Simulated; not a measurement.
# Nd2Hf2F: from a guess to a relaxed structure, part 3 of 3

The task: take a trial cell of Nd2Hf2F to zero force and stress.

DFT PBE, scalar-relativistic, plane waves, PAW; 4f electrons in the core of a trivalent norm-conserving potential. The steps go on from the part before.

## Step 4: Final relaxation

The end of the coarse run is made exact in the group found at a tolerance of 0.06 Å and reduced to its primitive cell.

input.yaml reads:

```yaml
crystal:
  lattice:
    - [5.1921727768, 0.0, 0.0]
    - [-2.5960863884, 4.4965535256, 0.0]
    - [0.0, 0.0, 6.1067112517]
  atoms:
    - { symbol: Nd, position: [0.3333333333, 0.6666666667, 0.5] }
    - { symbol: Nd, position: [0.6666666667, 0.3333333333, 0.5] }
    - { symbol: Hf, position: [0.3333333333, 0.6666666667, 0.0] }
    - { symbol: Hf, position: [0.6666666667, 0.3333333333, 0.0] }
    - { symbol: F, position: [0.0, 0.0, 0.0] }
basis:
  ecutwfc: 660
kpoints:
  mp_grid: { grid: [12, 12, 6] }
hamiltonian:
  xc: pbe
  pseudopotentials:
    kind: paw
    paw: { Nd: "pseudopotentials/pbe/nc/lanthanide_3plus/Nd.nc.paw" }
scf:
  occupations: { method: gaussian, width: 0.1 }
output:
  forces: true
  stress: true
  eigenvalues: true
  write_density: true
  write_potential: true
  elf: true
  volumetric_format: npy
relax:
  adjacent_minimum: "off"
  f_tol: 0.01
  max_steps: 80
  cell: { stress_tol: 0.05 }
```

Run with:

```bash
$ dft run input.yaml --threads 1 --pin off --max-ram 2560MiB --backend cpu --events-out ev --progress --plain --runs-dir out
```

Standard output:

```text
Warning: RAYON_NUM_THREADS=1 ignored (pool sized by the plan → 1); use --threads N
Nd: read from a norm-conserving record beside PAW files; such a site has no one-centre terms, and under a hybrid no exact exchange with its core (scaled_semilocal), whatever hamiltonian.pseudopotentials.frozen_core_exchange says
Engine: dft, x86_64-unknown-linux-gnu
Pseudopotentials: kind: paw
Pseudopotential: Nd, nc, valence charge 11, recommended cutoff 653.07327 eV (normal), <dir>
Pseudopotential: Hf, paw, valence charge 26, recommended cutoff 420 eV (normal), Hf.paw
Pseudopotential: F, paw, valence charge 7, recommended cutoff 420 eV (normal), F.paw
Functional definition: PBE
  parameter kappa = 0.804
  parameter beta = 0.06672455060314922
  exchange = pbe_x(kappa = kappa, mu = beta*pi^2/3)
  correlation = pbe_c(beta = beta)
Crystal: 5 atoms, lattice volume = 142.573 Å³
Basis set: ecut = 660 eV, 5461 PW (Γ), exchange–correlation on 90×90×108 points (8 copies of the dense FFT grid, shifted against one another)
Bands: 49, of which v1, the nominal top of the filled ones, is band 41 counted from 1 (40 counted from 0)
Symmetry: 24 space group operations
Space group: P6/mmm (ITA 191), of the structure as read, at distance tolerance 5.2e-5 Å
k-points: 76 of 864
Non-local potential: Nd, projectors of the file, l = 0: 2, l = 1: 2, l = 2: 2, l = 3: 1
Non-local potential: Hf, projectors of the file, l = 0: 3, l = 1: 2, l = 2: 2, l = 3: 3
Non-local potential: F, projectors of the file, l = 0: 2, l = 1: 2, l = 2: 1
PAW form: soft (Blöchl's): semilocal exchange-correlation on the pseudo side does not see the compensation charge
PAW one-centre angular grid: Hf, 590 points (default); XC on 64 Gauss nodes
PAW one-centre angular grid: F, 110 points (default); XC on 64 Gauss nodes
Initial density: superposition of atomic densities (chi_scale 0.1, normalization cell, long waves kept (reshape's long-wave potential 0.21 eV rms))
Initial wavefunctions: pseudopotential atomic-orbital guess
Functional: x = pbe(κ = 0.804, μ = 0.2195149727645171), c = pbe(β = 0.06672455060314922)
SCF iter   1: F=—  HF=-34395.065593 eV  |F-HF|=—  |Δ(HF+E_count)|=         —  Δρ=4.12e-1  dr2=4.52e2  ethr=3.10e-3  ⟨swp⟩=6.0  Hψ=12550  notcnv=0
preconditioner: auto → Kerker (q_TF=auto, 2.483 Å⁻¹)  [metal: Δε(μ)=0.006 eV  Ē_g=12.669 eV  σ=0.100 eV  W_gap=0.04  n_scr=28 (ndim 8)  ℏωp=24.3 eV  f_vac=0.007  D(μ)=6.85/eV (n_scr^D=58)]
SCF iter   2: F=—  HF=-34335.656650 eV  |F-HF|=—  |Δ(HF+E_count)|=    5.94e1  Δρ=2.18e-1  dr2=3.65e1  ethr=3.10e-3  ⟨swp⟩=11.1  Hψ=26315  notcnv=0  defer=176
SCF iter   3: F=—  HF=-34326.155251 eV  |F-HF|=—  |Δ(HF+E_count)|=    9.50e0  Δρ=6.90e-2  dr2=4.88e0  ethr=3.10e-3  ⟨swp⟩=6.2  Hψ=11589  notcnv=0  defer=141
SCF iter   4: F=—  HF=-34325.693059 eV  |F-HF|=—  |Δ(HF+E_count)|=   4.62e-1  Δρ=5.35e-2  dr2=6.00e0  ethr=3.10e-3  ⟨swp⟩=5.8  Hψ=8748  notcnv=0  defer=147
SCF iter   5: F=—  HF=-34325.071011 eV  |F-HF|=—  |Δ(HF+E_count)|=   6.22e-1  Δρ=1.35e-2  dr2=4.82e-1  ethr=3.10e-3  ⟨swp⟩=4.2  Hψ=7821  notcnv=0  defer=146
SCF iter   6: F=—  HF=-34324.998280 eV  |F-HF|=—  |Δ(HF+E_count)|=   7.27e-2  Δρ=1.27e-2  dr2=1.99e-1  ethr=5.96e-4  ⟨swp⟩=4.4  Hψ=7268  notcnv=0  defer=153
SCF iter   7: F=—  HF=-34324.963490 eV  |F-HF|=—  |Δ(HF+E_count)|=   3.48e-2  Δρ=3.37e-3  dr2=1.74e-2  ethr=2.45e-4  ⟨swp⟩=2.3  Hψ=6298  notcnv=0  defer=150
SCF iter   8: F=—  HF=-34324.967869 eV  |F-HF|=—  |Δ(HF+E_count)|=   4.38e-3  Δρ=6.13e-3  dr2=3.42e-2  ethr=2.15e-5  ⟨swp⟩=3.2  Hψ=7228  notcnv=0  defer=150
SCF iter   9: F=—  HF=-34324.960604 eV  |F-HF|=—  |Δ(HF+E_count)|=   7.26e-3  Δρ=7.34e-4  dr2=7.08e-4  ethr=2.15e-5  ⟨swp⟩=2.8  Hψ=6999  notcnv=0  defer=153
SCF iter  10: F=—  HF=-34324.960681 eV  |F-HF|=—  |Δ(HF+E_count)|=   7.72e-5  Δρ=1.13e-4  dr2=2.57e-5  ethr=8.74e-7  ⟨swp⟩=2.5  Hψ=6147  notcnv=0  defer=153
SCF iter  11: F=—  HF=-34324.960694 eV  |F-HF|=—  |Δ(HF+E_count)|=   1.22e-5  Δρ=3.94e-5  dr2=3.76e-6  ethr=3.18e-8  ⟨swp⟩=3.7  Hψ=7379  notcnv=0  defer=152
SCF iter  12: F=—  HF=-34324.960694 eV  |F-HF|=—  |Δ(HF+E_count)|=   5.86e-7  Δρ=1.72e-5  dr2=5.13e-7  ethr=4.64e-9  ⟨swp⟩=2.0  Hψ=4160  notcnv=0  defer=152
SCF iter  13: F=-34324.960694 eV  HF=-34324.960694 eV  |F-HF|=1.45e-9  |Δ(HF+E_count)|=   4.71e-8  Δρ=1.82e-6  dr2=5.40e-9  ethr=1.23e-10  ⟨swp⟩=25.2  Hψ=36137  notcnv=0
SCF 1 converged in 13 iterations: F = -34324.960694 eV  dr2 = 5.40e-9
relax step   1: F+E_penalty+E_count = -34324.96069419 eV  Δ(F+E_penalty+E_count) = +0.000e0 eV  max|allowed force component| = 5.574e-17 eV/Å  Δτ_max = 0.0000 Å  P = -0.024 GPa  Ω = 142.573 Å³  (13 SCF iters, dr2 threshold 1.00e-7 eV, accepted)
Crystal: 5 atoms, lattice volume = 142.462 Å³
Initial density: handed on by an earlier stage of this run
Initial wavefunctions: those handed on with the density
iter 1 solved again at ethr=2.83e-7 eV; its pass at ethr=3.10e-3 eV (dr2=2.29e-4 eV) is discarded
SCF iter   1: F=—  HF=-34324.960865 eV  |F-HF|=—  |Δ(HF+E_count)|=         —  Δρ=3.43e-4  dr2=2.61e-4  ethr=2.83e-7  ⟨swp⟩=3.1  Hψ=16892  notcnv=0
preconditioner: auto → LDOS  [metal: Δε(μ)=0.004 eV  Ē_g=12.168 eV  σ=0.100 eV  W_gap=0.02  n_scr=28 (ndim 8)  ℏωp=24.3 eV  f_vac=0.040  D(μ)=10.26/eV (n_scr^D=108)  β→1.0]
SCF iter   2: F=—  HF=-34324.960806 eV  |F-HF|=—  |Δ(HF+E_count)|=   5.90e-5  Δρ=1.96e-4  dr2=8.66e-5  ethr=2.83e-7  ⟨swp⟩=2.0  Hψ=6687  notcnv=0
SCF iter   3: F=—  HF=-34324.960805 eV  |F-HF|=—  |Δ(HF+E_count)|=   7.55e-7  Δρ=4.89e-5  dr2=8.36e-6  ethr=1.07e-7  ⟨swp⟩=1.3  Hψ=3750  notcnv=0
SCF iter   4: F=—  HF=-34324.960789 eV  |F-HF|=—  |Δ(HF+E_count)|=   1.66e-5  Δρ=2.35e-5  dr2=1.84e-6  ethr=1.03e-8  ⟨swp⟩=2.0  Hψ=5317  notcnv=0
SCF iter   5: F=—  HF=-34324.960788 eV  |F-HF|=—  |Δ(HF+E_count)|=   6.78e-7  Δρ=9.03e-6  dr2=8.48e-8  ethr=2.27e-9  ⟨swp⟩=2.1  Hψ=6570  notcnv=0
SCF iter   6: F=-34324.960788 eV  HF=-34324.960788 eV  |F-HF|=1.54e-9  |Δ(HF+E_count)|=   3.25e-8  Δρ=3.04e-6  dr2=1.20e-8  ethr=5.56e-11  ⟨swp⟩=9.5  Hψ=26109  notcnv=0
SCF 2 converged in 6 iterations: F = -34324.960788 eV  dr2 = 1.20e-8
relax step   2: F+E_penalty+E_count = -34324.96078801 eV  Δ(F+E_penalty+E_count) = -9.382e-5 eV  max|allowed force component| = 1.129e-16 eV/Å  Δτ_max = 0.0000 Å  P = +0.022 GPa  Ω = 142.462 Å³  energy of the carried Pulay correction = +1.434e-6 eV  (6 SCF iters, dr2 threshold 4.51e-8 eV, accepted)
Initial wavefunctions: pseudopotential atomic-orbital guess (no wavefunctions were taken with the density)
iter 1 solved again at ethr=1.61e-7 eV; its pass at ethr=3.10e-3 eV (dr2=1.30e-4 eV) is discarded
SCF iter   1: F=—  HF=-34324.960792 eV  |F-HF|=—  |Δ(HF+E_count)|=         —  Δρ=3.15e-6  dr2=1.26e-8  ethr=1.61e-7  ⟨swp⟩=4.0  Hψ=23297  notcnv=0
eigensolver tolerance schedule: the retry pair's looser diagonalisation over-reported the residual by 10311.33 of it (diagonalisation noise at 1.15 of the residual, at the tolerance the schedule requests for it); recorded, not acted on — ethr = c·dr2/N_el stays at c = 1.0e-1
preconditioner: auto → LDOS  [metal: Δε(μ)=0.002 eV  Ē_g=12.169 eV  σ=0.100 eV  W_gap=0.01  n_scr=28 (ndim 8)  ℏωp=24.3 eV  f_vac=0.040  D(μ)=10.27/eV (n_scr^D=108)  β→1.0]
SCF iter   2: F=—  HF=-34324.960786 eV  |F-HF|=—  |Δ(HF+E_count)|=   5.65e-6  Δρ=1.49e-6  dr2=2.16e-9  ethr=1.56e-11  ⟨swp⟩=3.5  Hψ=10007  notcnv=0
SCF iter   3: F=—  HF=-34324.960786 eV  |F-HF|=—  |Δ(HF+E_count)|=  8.80e-10  Δρ=5.55e-7  dr2=6.15e-10  ethr=2.67e-12  ⟨swp⟩=2.4  Hψ=6210  notcnv=0
SCF iter   4: F=—  HF=-34324.960786 eV  |F-HF|=—  |Δ(HF+E_count)|=  1.46e-10  Δρ=2.64e-7  dr2=7.17e-11  ethr=1.00e-12  ⟨swp⟩=2.0  Hψ=6628  notcnv=0
SCF iter   5: F=—  HF=-34324.960786 eV  |F-HF|=—  |Δ(HF+E_count)|=  1.02e-10  Δρ=1.40e-7  dr2=5.43e-11  ethr=1.00e-12  ⟨swp⟩=7.5  Hψ=20392  notcnv=0
SCF iter   6: F=-34324.960786 eV  HF=-34324.960786 eV  |F-HF|=7.28e-12  |Δ(HF+E_count)|=  1.46e-11  Δρ=4.89e-8  dr2=6.55e-12  ethr=1.00e-12  ⟨swp⟩=5.8  Hψ=16334  notcnv=0
SCF 3 converged in 6 iterations: F = -34324.960786 eV  dr2 = 6.55e-12
relax step   3: F+E_penalty+E_count = -34324.96078641 eV  Δ(F+E_penalty+E_count) = +1.597e-6 eV  max|allowed force component| = 1.286e-16 eV/Å  Δτ_max = 0.0000 Å  P = +0.022 GPa  Ω = 142.462 Å³  stress off target by 2.44e-2 GPa  SCF on the basis re-selected at this cell (its energy is not comparable with the rows above)  (6 SCF iters)
basis re-selected at this cell: Δ(F+E_penalty+E_count) = +1.597e-6 eV, ΔP = +0.000 GPa vs the last step (what re-selecting the basis moved, of the pressure what is left beyond the Pulay correction that the steps carried, after the strain that the cell walked since its last selection, with what the two solves' SCF thresholds leave and, on support functions, any second-order correction that the steps lacked; it is no measure of the basis error at this ecutwfc). This SCF's stress stands 2.44e-2 GPa from its target on what of the cell is left free (relax.cell.stress_tol is 5.00e-2 GPa) and its largest allowed force component is 1.29e-16 eV/Å (relax.f_tol is 1.00e-2 eV/Å): within both
SCF converged after 6 iterations
Free energy (F): -34324.960786 eV
Harris-Foulkes:  -34324.960786 eV  (|F-HF|=7.28e-12)
Internal energy: -34324.909451 eV  (E = F + TS)
E sigma→0 (E₀):  -34324.935119 eV
Entropy (-TS):   -0.051335 eV (-10.267 meV/atom)
Fermi energy:    11.013374 eV
--- Per-component energies (eV) ---
  E_band       = -535.092759
  E_kinetic    = 1538.391663
  E_local      = -16680.442521  (includes V_loc(G=0)·N_el)
  E_nonlocal   = -2310.337675
  E_hartree    = 7565.919961
  E_xc         = -1187.344039
  E_vxc        = -992.100371  (∫ρ·V_xc dr)
  E_paw        = -14055.441522  (= ΣΔE_a)
  E_vpaw       = 2777.556138  (= ΣTr[D̂ρ^β])
  E_aug_tail   = 0.000295  (compensation charges beyond the density's cutoff)
  E_ewald      = -9195.655613
  E_smearing   = -0.051335  (= −TS)
  E_closure    = 0.000000  (closes the sum)
  Σ components = -34324.960786   (vs F -34324.960786, Δ=0.00e0)
--- Forces (eV/Å), atoms counted from 1 ---
  atom   1  Nd    -0.00000000    -0.00000000     0.00000000
  atom   2  Nd     0.00000000     0.00000000     0.00000000
  atom   3  Hf     0.00000000     0.00000000     0.00000000
  atom   4  Hf    -0.00000000    -0.00000000     0.00000000
  atom   5  F      0.00000000    -0.00000000     0.00000000
  max |Σ_I F_I| component: 4.63e-18 eV/Å
--- Stress (GPa, compression-positive) ---
        0.021250      -0.000000       0.000000
       -0.000000       0.021250      -0.000000
        0.000000      -0.000000       0.024411
  P = ⅓ Tr σ = 0.0223 GPa (0.223 kbar)
--- Band table (eV; the first three rows and the last of 76) ---
  k-point 0: bands = ["-51.3188", "-51.2585", "-27.1233", "-26.5776", "-20.1642", "-20.1642", "-19.9825", "-19.8680", "-19.7125", "-19.7125", "-11.0694", "-9.0271", "-9.0271", "-8.1419", "-7.5850", "-7.3198", "-7.3198", "-1.3247", "-1.3170", "-1.2757", "-1.2744", "-1.2744", "-1.2697", "-1.2697", "-1.2576", "-1.2576", "-1.2559", "-1.2528", "-1.2525", "-1.2525", "-1.2483", "6.7590", "6.7590", "6.8091", "7.5367", "9.6861", "9.6861", "9.9027", "10.4218", "10.6115", "11.7064", "11.7064", "12.2745", "12.2745", "12.5415", "12.5415", "13.1447", "13.7582", "13.7582"]
  k-point 1: bands = ["-51.3187", "-51.2585", "-27.1242", "-26.5785", "-20.1642", "-20.1642", "-19.9775", "-19.8637", "-19.7125", "-19.7125", "-11.0695", "-9.0277", "-9.0277", "-8.1654", "-7.6042", "-7.3201", "-7.3201", "-1.3247", "-1.3170", "-1.2772", "-1.2748", "-1.2748", "-1.2697", "-1.2697", "-1.2576", "-1.2576", "-1.2559", "-1.2528", "-1.2528", "-1.2528", "-1.2502", "6.7586", "6.7586", "6.9806", "7.5445", "9.8366", "9.8366", "9.9943", "10.3323", "10.9762", "11.6685", "11.6685", "12.2449", "12.2449", "12.6729", "12.6729", "13.0409", "13.6842", "13.6842"]
  k-point 2: bands = ["-51.3187", "-51.2585", "-27.1261", "-26.5804", "-20.1641", "-20.1641", "-19.9675", "-19.8551", "-19.7124", "-19.7124", "-11.0697", "-9.0288", "-9.0288", "-8.2122", "-7.6423", "-7.3207", "-7.3207", "-1.3246", "-1.3170", "-1.2800", "-1.2755", "-1.2755", "-1.2697", "-1.2697", "-1.2576", "-1.2576", "-1.2559", "-1.2539", "-1.2533", "-1.2533", "-1.2528", "6.7578", "6.7578", "7.2765", "7.6653", "9.7905", "10.2503", "10.2503", "10.6629", "11.4873", "11.4873", "12.0235", "12.2263", "12.2263", "12.5711", "12.8834", "12.8834", "13.1686", "13.1686"]
  k-point 75: bands = ["-51.2887", "-51.2887", "-26.8625", "-26.8625", "-20.2179", "-19.9415", "-19.9415", "-19.9068", "-19.9068", "-19.6573", "-11.0569", "-9.2534", "-8.1800", "-8.1800", "-7.9558", "-7.9558", "-7.0072", "-1.2949", "-1.2949", "-1.2882", "-1.2882", "-1.2791", "-1.2784", "-1.2771", "-1.2771", "-1.2577", "-1.2577", "-1.2547", "-1.2547", "-1.2502", "-1.2477", "6.6511", "6.6511", "7.4075", "9.8689", "9.8782", "9.8782", "10.0466", "10.5976", "10.7457", "10.7457", "10.8705", "12.0706", "12.0706", "12.1264", "12.1264", "13.5423", "13.5423", "13.7202"]
--- Relaxed structure (2 steps of the walk, 2 accepted, 1 SCFs on fresh bases) ---
  F+E_penalty+E_count = -34324.96078641 eV   max|allowed force component| = 1.286e-16 eV/Å   (the final SCF, on the basis selected at the relaxed cell)
  cell:  # Å, volume = 142.4619 Å³
    - [5.194134140661796, -4.083534644404387e-33, 1.10847256297137e-19]
    - [-2.597067070330898, 4.49825211647717, -5.54236281485684e-20]
    - [1.303716606408819e-19, 1.5008749727431334e-34, 6.09735871619045]
  atoms:
    - { symbol: Nd, position: [0.3333333333333333, 0.6666666666666666, 0.5] }
    - { symbol: Nd, position: [0.6666666666666666, 0.3333333333333333, 0.5] }
    - { symbol: Hf, position: [0.3333333333333333, 0.6666666666666666, 1.6703444125072062e-35] }
    - { symbol: Hf, position: [0.6666666666666666, 0.3333333333333333, -1.504632769052528e-35] }
    - { symbol: F, position: [-2.722896123529503e-35, -7.424082803163154e-35, -1.0866814894592055e-70] }
```

Wall time 4.4 min (1 thread of Intel Xeon at 2.70GHz, shared host); peak memory 0.97 GiB.

Step by step:

```csv
step,energy from step 1 (eV/cell),largest force component (eV/Å),pressure (GPa),volume (Å³)
1,0.0000,0.0000,-0.02,142.57
2,-0.0001,0.0000,0.02,142.46
3,-0.0001,0.0000,0.02,142.46
```

Step 1 is the start. Step 3 repeats the geometry before it on a plane-wave basis chosen anew for that cell, so its energy need not be comparable with the rows above.

|  | before | after | change |
| --- | --- | --- | --- |
| a (Å) | 5.192 | 5.194 | 0.0 % |
| b (Å) | 5.192 | 5.194 | 0.0 % |
| c (Å) | 6.107 | 6.097 | -0.2 % |
| volume (Å³/atom) | 28.51 | 28.49 | -0.1 % |
| shortest distance (Å) | 2.998 | 2.999 | 0.0 % |
| space group (0.01 Å) | P6/mmm | P6/mmm | same |

Forces and stress were held to the start's 24 operations: a distortion of lower symmetry was not tested.

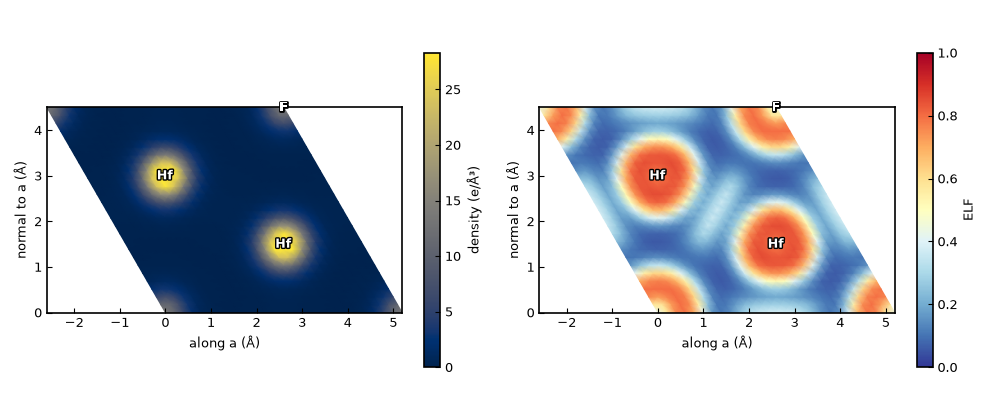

Density (left) and ELF (right) in a lattice plane of the grid's cell (edges 5.19 and 5.19 Å, at 0.000 of the third edge), which holds Hf and F. Only atoms in the plane are labelled; the density scale stops at 28.30 e/Å³. Both are smooth fields of the valence electrons: close to the nuclei they are not physical.

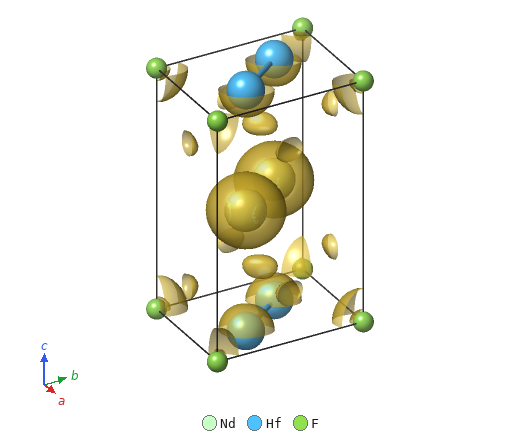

Surface of ELF = 0.72, drawn in one cell.

The highest ELF values outside the cores: 0.83 in the shell around F, 0.6 Å from F; 0.78 between the atoms, 1.9 Å from Hf.

## Step 5: Changed: mp_grid.shift [0.5, 0.5, 0.5], hubbard.sites [{species: Hf, l: d, u_eff: 4.0}], hubbard.double_counting amf, ecutwfc left out

input.yaml reads:

```yaml
crystal:
  lattice:
    - [5.1941341407, 0.0, 0.0]
    - [-2.5970670703, 4.4982521165, 0.0]
    - [0.0, 0.0, 6.0973587162]
  atoms:
    - { symbol: Nd, position: [0.3333333333, 0.6666666667, 0.5] }
    - { symbol: Nd, position: [0.6666666667, 0.3333333333, 0.5] }
    - { symbol: Hf, position: [0.3333333333, 0.6666666667, 0.0] }
    - { symbol: Hf, position: [0.6666666667, 0.3333333333, 0.0] }
    - { symbol: F, position: [0.0, 0.0, 0.0] }
kpoints:
  mp_grid: { grid: [12, 12, 6], shift: [0.5, 0.5, 0.5] }
hamiltonian:
  xc: pbe
  pseudopotentials:
    kind: paw
    paw: { Nd: "pseudopotentials/pbe/nc/lanthanide_3plus/Nd.nc.paw" }
  hubbard: { sites: [{ species: Hf, l: d, u_eff: 4.0 }], double_counting: amf }
scf:
  occupations: { method: gaussian, width: 0.1 }
output:
  forces: true
  eigenvalues: true
  stress: true
```

Run with:

```bash
$ dft run input.yaml --threads 1 --pin off --max-ram 2560MiB --backend cpu --events-out ev --progress --plain --runs-dir out
```

Standard output, cut to the lines that bear on the results:

```text
Warning: crystal.symmetry: narrowed to the stabiliser of the k-point mesh — unitary ops 24 → 8; excluded 16 operations that carry a point of the 12×12×6 mesh (shift [0.5, 0.5, 0.5]) off the mesh (the run samples exactly the mesh kpoints.mp_grid names, as under crystal.symmetry.detect: [...]
Warning: RAYON_NUM_THREADS=1 ignored (pool sized by the plan → 1); use --threads N
Nd: read from a norm-conserving record beside PAW files; such a site has no one-centre terms, and under a hybrid no exact exchange with its core (scaled_semilocal), whatever hamiltonian.pseudopotentials.frozen_core_exchange says
[...]
--- Forces (eV/Å), atoms counted from 1 ---
  atom   1  Nd     0.00015889    -0.00009174    -0.00000000
  atom   2  Nd    -0.00015889     0.00009174     0.00000000
  atom   3  Hf    -0.00115892     0.00066910    -0.00000000
  atom   4  Hf     0.00115892    -0.00066910     0.00000000
  atom   5  F     -0.00000000     0.00000000     0.00000000
[...]
--- Stress (GPa, compression-positive) ---
        0.859973       0.017114      -0.000000
        0.017114       0.879734       0.000000
       -0.000000       0.000000       0.207472
  P = ⅓ Tr σ = 0.6491 GPa (6.491 kbar)
--- Band table (eV; the first three rows and the last of 126) ---
[...]
Occupation matrices written to <dir>
```

It took 3.3 min on 1 thread of Intel Xeon at 2.70GHz, shared host; peak memory 2.3 GiB.

| run | ending | energy change | pressure (GPa) | gap (eV) | force (eV/Å) | cycles | time |
| --- | --- | --- | --- | --- | --- | --- | --- |
| step 4 | converged | 0 | 0.0 | 0.00 | 0.00 | - | 4.4 min |
| variant | converged | -31.5 meV/atom (Hubbard term changed: no physical gain or loss) | 0.6 | 0.00 | 0.00 | 15 | 3.3 min |

Changing the k-point mesh, Hubbard U, double counting of the Hubbard term and cutoff moves the energy by -31.5 meV/atom, and the pressure goes from 0.0 to 0.6 GPa. The U term adds an energy of its own, so the shift says nothing about which run is better.

## Step 6: Outcome

What follows sums up all 3 parts. Changes of volume or cell count from the first structure of part 1.

| quantity | value |
| --- | --- |
| symmetry at the end (tolerance 0.05 Å) | space group P6/mmm (No. 191) |
| conventional cell | a = 5.194 Å, b = 5.194 Å, c = 6.097 Å, α = 90.00°, β = 90.00°, γ = 120.00° |
| volume | 28.49 Å³/atom |
| energy over the elements (uncorrected; H, N, O, F and Cl as molecules) | +0.67 eV/atom |
| gap on the mesh | none (metal) |

The space group P6/mmm (No. 191) is kept, and the volume per atom grows by 38.2 % from the first guess. With a positive formation energy it can't be a ground state. No finished test with a distortion of lower symmetry is shown, so the end may be a saddle point. The runs treat Hf, Nd without spin-orbit coupling. The final runs have no spin polarisation, so a magnetic state may lie lower. The lanthanide's 4f electrons sit in the core of its potential, so it is trivalent by construction and shows no f bands or moments.
